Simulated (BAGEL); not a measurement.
# HF/cc-pVDZ (density fitting with qzvpp-jkfit) run of AlCNCl2 (AlCl2(CN))

Aim: the vertical singlet–triplet gap of AlCNCl2 (AlCl2(CN)) at HF/cc-pVDZ (density fitting with qzvpp-jkfit), from 2 runs. 

Program for the calculation: BAGEL 1.2.2.

## 1. The molecule

AlCNCl2: 5 atoms, total charge 0, spin state singlet. As SMILES, `N#[C][Al]([Cl])[Cl]`. The shape comes from GFN2-xTB, which is rough for such elements, and wasn't checked as a minimum.

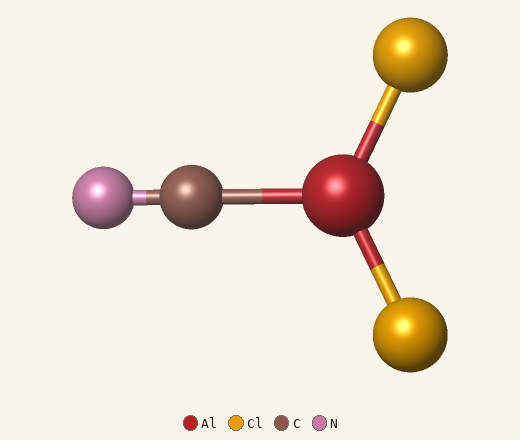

The structure, seen from a chosen angle (aluminium red, chlorine amber, carbon brown, nitrogen pink).

## 2. The energy at HF/cc-pVDZ (density fitting with qzvpp-jkfit)

job.json

```json
{ "bagel" : [

{
  "title" : "molecule",
  "basis" : "cc-pvdz.json",
  "df_basis" : "qzvpp-jkfit",
  "angstrom" : "true",
  "geometry" : [
    { "atom" : "Al", "xyz" : [    0.333570,    0.579810,    0.007900 ] },
    { "atom" : "Cl", "xyz" : [    2.345090,    0.433060,    0.055720 ] },
    { "atom" : "Cl", "xyz" : [   -0.803880,    2.246160,   -0.020940 ] },
    { "atom" : "C", "xyz" : [   -0.650450,   -1.131930,   -0.014350 ] },
    { "atom" : "N", "xyz" : [   -1.224330,   -2.127090,   -0.028330 ] }
  ]
},
{ "title" : "hf", "charge" : 0 },
{ "title" : "print", "file" : "orbitals.molden", "orbitals" : "true" }

]}
```

The basis set cc-pVDZ is read from a file made from the Basis Set Exchange's data (not shown).

Run with:

```bash
$ BAGEL_NUM_THREADS=1 BAGEL job.json > job.out
```

The program printed:

```text
* using 1 threads per process

  ===============================================================
  ===============================================================

  *** Geometry ***

  { "atom" : "Al", "xyz" : [      0.630356,      1.095682,      0.014929 ] },
  { "atom" : "Cl", "xyz" : [      4.431578,      0.818365,      0.105296 ] },
  { "atom" : "Cl", "xyz" : [     -1.519113,      4.244627,     -0.039571 ] },
  { "atom" : "C", "xyz" : [     -1.229172,     -2.139038,     -0.027118 ] },
  { "atom" : "N", "xyz" : [     -2.313648,     -4.019618,     -0.053536 ] },

  Number of auxiliary basis functions:      536

  Since a DF basis is specified, we compute 2- and 3-index integrals:
    o Being stored without compression. Storage requirement is 0.029 GB

  Number of basis functions:       82
  Number of electrons      :       60

    * METHOD: MOLECULE                             0.25

  *** RHF ***

  === Nuclear Repulsion ===
   274.2693699397

      * DIIS with orbital gradients will be used.

  === RHF iteration (cc-pvdz.json) ===
      0      -1253.22216279          0.01596995           0.10
      1      -1253.30197748          0.01460484           0.09
      2      -1253.40192600          0.00144399           0.09
      3      -1253.40395012          0.00049692           0.09
      4      -1253.40420749          0.00011307           0.09
      5      -1253.40422121          0.00003961           0.09
      6      -1253.40422337          0.00001985           0.10
      7      -1253.40422399          0.00000959           0.09
      8      -1253.40422415          0.00000546           0.10
      9      -1253.40422420          0.00000179           0.09
     10      -1253.40422421          0.00000036           0.09
     11      -1253.40422421          0.00000011           0.09
     12      -1253.40422421          0.00000004           0.09
     13      -1253.40422421          0.00000001           0.09
     14      -1253.40422421          0.00000001           0.09
    * SCF iteration converged.

    * Permanent dipole moment:
           (   -0.600132,    -1.042642,    -0.014602) a.u.

    * METHOD: HF                                   1.60

    * METHOD: PRINT                                0.01

  ===============================================================
```

Run time: 2 s. Hardware: 1 thread of Arm Neoverse V2, shared host; peak memory 0.13 GiB.

## 3. The triplet at the same level

input.json

```json
{ "bagel": [

{
  "title": "molecule",
  "basis": "cc-pvdz.json",
  "df_basis": "qzvpp-jkfit",
  "angstrom": true,
  "geometry": [
    { "atom": "Al", "xyz": [    0.333570,    0.579810,    0.007900 ] },
    { "atom": "Cl", "xyz": [    2.345090,    0.433060,    0.055720 ] },
    { "atom": "Cl", "xyz": [   -0.803880,    2.246160,   -0.020940 ] },
    { "atom": "C", "xyz": [   -0.650450,   -1.131930,   -0.014350 ] },
    { "atom": "N", "xyz": [   -1.224330,   -2.127090,   -0.028330 ] }
  ]
},
{
  "title": "uhf",
  "nopen": 2
},
{
  "title": "print",
  "file": "orbitals.molden",
  "orbitals": true
}

]}
```

The basis set cc-pVDZ is read from a file made from the Basis Set Exchange's data (not shown).

Run with:

```bash
$ BAGEL_NUM_THREADS=1 BAGEL input.json > input.out
```

The program printed:

```text
* using 1 threads per process

  ===============================================================
  ===============================================================

  *** Geometry ***

  { "atom" : "Al", "xyz" : [      0.630356,      1.095682,      0.014929 ] },
  { "atom" : "Cl", "xyz" : [      4.431578,      0.818365,      0.105296 ] },
  { "atom" : "Cl", "xyz" : [     -1.519113,      4.244627,     -0.039571 ] },
  { "atom" : "C", "xyz" : [     -1.229172,     -2.139038,     -0.027118 ] },
  { "atom" : "N", "xyz" : [     -2.313648,     -4.019618,     -0.053536 ] },

  Number of auxiliary basis functions:      536

  Since a DF basis is specified, we compute 2- and 3-index integrals:
    o Being stored without compression. Storage requirement is 0.029 GB

  Number of basis functions:       82
  Number of electrons      :       60

    * METHOD: MOLECULE                             0.24

  *** Open-shell HF ***

  === Nuclear Repulsion ===
   274.2693699397

      * DIIS with orbital gradients will be used.

  === UHF iteration (cc-pvdz.json) ===
      0      -1252.96868194          0.02580930           0.19
      1      -1253.01568031          0.03222432           0.19
      2      -1253.01199053          0.03042512           0.19
      3      -1253.16015879          0.00457199           0.19
      4      -1253.17008362          0.00308847           0.19
      5      -1253.18048781          0.00213758           0.19
      6      -1253.18807041          0.00090843           0.19
      7      -1253.18829885          0.00099240           0.19
      8      -1253.18930541          0.00099295           0.19
      9      -1253.18951390          0.00023066           0.19
     10      -1253.18975785          0.00007038           0.19
     11      -1253.18986762          0.00004426           0.19
     12      -1253.18991863          0.00002592           0.19
     13      -1253.18993237          0.00001766           0.19
     14      -1253.18993471          0.00000890           0.19
     15      -1253.18993513          0.00000514           0.19
     16      -1253.18993519          0.00000320           0.19
     17      -1253.18993521          0.00000257           0.19
     18      -1253.18993522          0.00000252           0.19
     19      -1253.18993522          0.00000253           0.19
     20      -1253.18993522          0.00000250           0.19
     21      -1253.18993518          0.00000222           0.19
     22      -1253.18993513          0.00000169           0.19
     23      -1253.18993509          0.00000120           0.19
     24      -1253.18993508          0.00000094           0.19
     25      -1253.18993508          0.00000086           0.19
     26      -1253.18993508          0.00000078           0.19
     27      -1253.18993509          0.00000072           0.19
     28      -1253.18993509          0.00000066           0.19
     29      -1253.18993509          0.00000058           0.19
     30      -1253.18993509          0.00000046           0.19
     31      -1253.18993510          0.00000032           0.19
     32      -1253.18993510          0.00000026           0.19
     33      -1253.18993510          0.00000023           0.19
     34      -1253.18993510          0.00000023           0.19
     35      -1253.18993510          0.00000024           0.19
     36      -1253.18993510          0.00000023           0.19
     37      -1253.18993510          0.00000023           0.19
     38      -1253.18993510          0.00000022           0.19
     39      -1253.18993510          0.00000021           0.19
     40      -1253.18993510          0.00000020           0.19
     41      -1253.18993510          0.00000016           0.19
     42      -1253.18993510          0.00000013           0.19
     43      -1253.18993510          0.00000010           0.19
     44      -1253.18993510          0.00000005           0.19
     45      -1253.18993510          0.00000004           0.19
     46      -1253.18993510          0.00000002           0.19
     47      -1253.18993510          0.00000001           0.19
     48      -1253.18993510          0.00000001           0.19
     49      -1253.18993510          0.00000001           0.19
    * SCF iteration converged.

    * S^2 (UHF) is 2.1204

    * Permanent dipole moment:
           (    0.404727,     0.704754,     0.009568) a.u.

    * METHOD: UHF                                  9.75

    * METHOD: PRINT                                0.01

  ===============================================================
```

It took 10 s on 1 thread of Arm Neoverse V2, shared host; peak memory 0.13 GiB.

## 4. What came out

Level: HF/cc-pVDZ (density fitting with qzvpp-jkfit).

| quantity | value |
| --- | --- |
| singlet: total energy | -1253.40422 Eh |
| singlet: dipole moment | 3.06 D |
| singlet: HOMO energy | -12.94 eV |
| singlet: LUMO energy | 0.93 eV |
| singlet: HOMO–LUMO gap | 13.88 eV |
| triplet: total energy | -1253.18994 Eh |
| triplet: dipole moment | 2.07 D |
| triplet: ⟨S²⟩ | 2.120 |
| vertical energy of the triplet above the singlet | 5.831 eV |

At this shape the triplet lies 5.83 eV (134 kcal/mol) above the singlet. ⟨S²⟩ (triplet) is 2.12 where a pure triplet has 2.00: the reference is spin-contaminated.
